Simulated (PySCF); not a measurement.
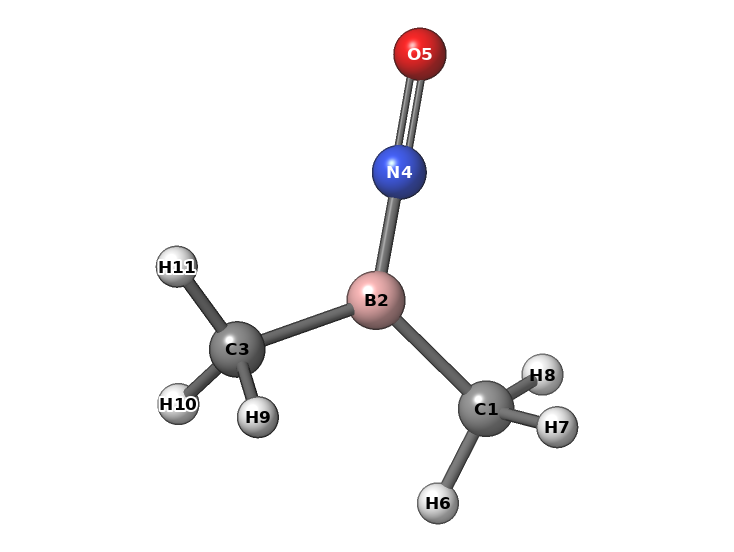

The computed structure is the end point of a GFN2-xTB optimisation. No frequency run is at hand to confirm it as a minimum. Level of theory: delta-SCF UKS SCAN, pcX-2 on the ionised atom, pcseg-1 elsewhere, spin-free X2C (PySCF 2.14.0).

Give the core-electron binding energies (to vacuum) of C1 1s, B2 1s, N4 1s, O5 1s.

```csv
atom,level,binding energy (eV)
C1,1s,290.4
B2,1s,195.6
N4,1s,407.9
O5,1s,539.7
```

The geometry is semi-empirical. Around B such bond lengths and angles can be off by a tenth of an ångström or more and by several degrees, and values that hang on the shape move with them.

The PySCF run behind this (11 atoms in its input) needed 25 s on one thread of Arm Neoverse V1, with a peak memory of 0.48 GiB. The host was shared with other jobs, which can slow a run.
